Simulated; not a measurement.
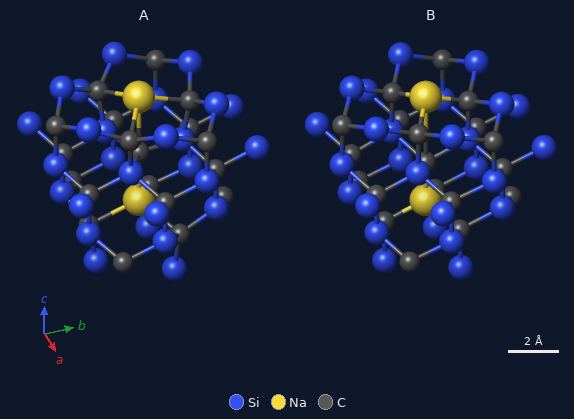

Two geometries of a defect cell of composition Si₄₆Na₂C₄₈, drawn at one scale. One is the start of a relaxation, the other its converged end. Style: ball-and-stick. Shown: the atoms within 5.0 Å of the atom that moves most (axes of the cell of the calculation (origin shifted)), from a free direction.

Computed with an electronic-structure code, DFT, PBEsol, PAW, plane waves. Settings: plane-wave cutoff 420 eV; k-point mesh 1 × 1 × 1; mesh shifted by (0.25, 0.25, 0.25); collinear spin; atoms relaxed in a fixed cell; force threshold 0.03 eV/Å; at most 80 steps.

> Which one is relaxed?

Structure A is the relaxed one. The energy falls by 8.177 eV per cell of the calculation in 7 geometry steps. Largest force component: 5.7 eV/Å at the start, 0.028 eV/Å at the end. The atom that moves furthest is a C atom (0.44 Å roughly along +c). By element the largest moves are C 0.44 Å, Si 0.12 Å, Na 0.02 Å. The cell stays as it was. Some distances before and after: C–Na 1.868 → 2.306 Å, C–Na 3.109 → 2.674 Å, C–Na 1.857 → 2.267 Å, C–Na 1.905 → 2.263 Å. Among the angles between lasting bonds that change: Si–C–Na 110.7° → 96.1°, Si–C–Si 107.2° → 121.2°, Si–C–Na 110.2° → 96.3°. The program noted that the starting moments weren't kept.

Cost: the PBEsol relaxation behind this (96 atoms in its input) took 8.9 s of wall time on one NVIDIA GB200 GPU, with 8 threads of Arm Neoverse V2. The command was `dft run in.yaml --threads 8 --pin off --max-ram 118750MiB --runs-dir r --events-out ev --progress --plain --backend cuda --devices 0, --max-vram 170GiB`. The host was shared with other jobs. The program was a development build.
